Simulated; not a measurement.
# Where in k electrons pass: Ag(111) / three layers of Ti(0001) / Ag(111)

Electrons pass Ag(111) / three layers of Ti(0001) / Ag(111) along the stacking direction (LDA). Each point is one wave vector in the plane, which is kept on the way through; one spin is counted, at −0.02 eV from the Fermi level. The mesh has 18 × 18 points. All parts share one lattice in the plane, so those that would have another are stretched or squeezed there. The atoms stand where they were built, without relaxation.

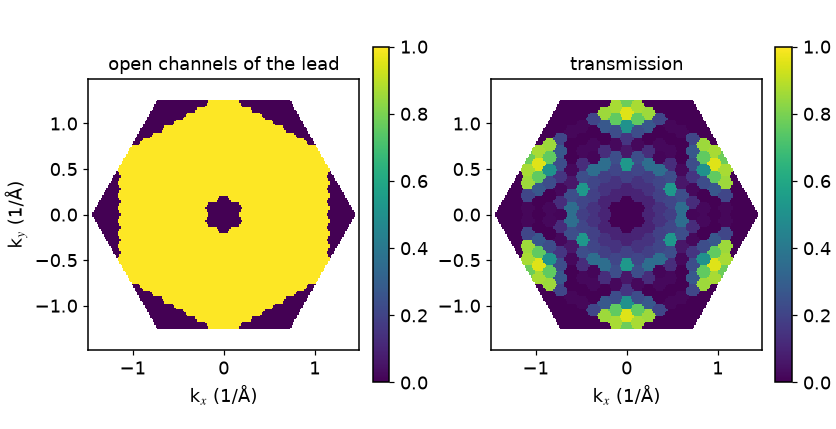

Averaged over the zone the lead offers 0.81 channels a cell and 0.22 passes, 27 %. Over 19 % of the zone the lead has no channel at this energy, so nothing can pass there.

Values given without a source come from calculations.

Measured cost: 26 s on 4 threads of Arm Neoverse V2, shared host (SCF and transmission, LDA, Ti3Ag8, 11 atoms, k-mesh 12×12×1, cutoff 420 eV).
